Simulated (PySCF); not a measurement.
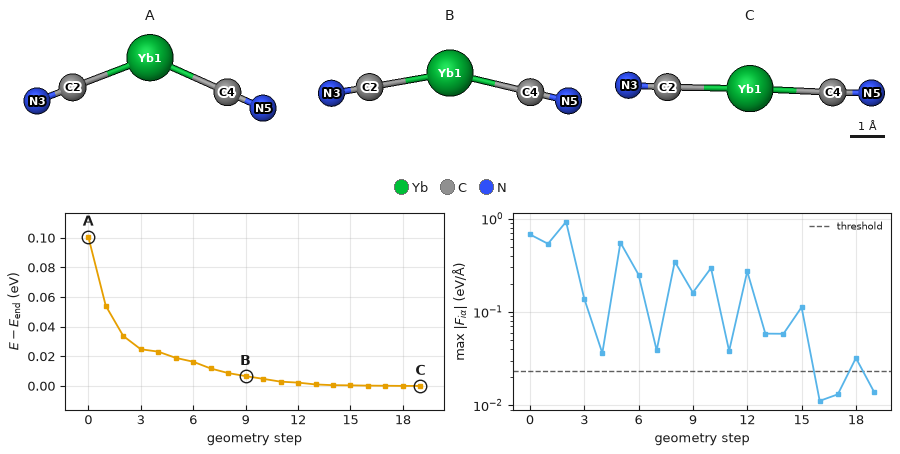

Frames of a relaxation of YbC₂N₂, marked on the history of the run. The picture is a ball-and-stick view, seen at a tilt.

These are results of RKS PBE0, Yb lcecp-0-SVP with ECP60, C def2-SVP, N def2-SVP; non-relativistic Hamiltonian with scalar-relativistic core potentials; density fitting (PySCF 2.14.0), not measurements. Settings: symmetry kept (C2v).

### Describe the path.

Over 19 geometry steps the energy falls by 0.101 eV. Largest force component: 0.68 eV/Å at the start, 0.014 eV/Å at the end. Yb1 moves most after the best rigid fit: 1.00 Å. By element the largest moves are Yb 1.00 Å, N 0.56 Å, C 0.15 Å. Near-neighbour distances that change, for instance: Yb1–C2 2.544 → 2.477 Å. Among the angles between lasting bonds that change: C2–Yb1–C4 131.8° → 178.3°. The run took 64 s on 2 threads of Intel(R) Xeon(R) Platinum 8375C CPU @ 2.90GHz (Ice Lake), with other jobs on the host, peak memory 0.71 GiB. From step 0 to 9: Yb1 moves most (0.50 Å), energy −0.094 eV. From step 9 to 19: Yb1 moves most (0.50 Å), energy −0.007 eV.
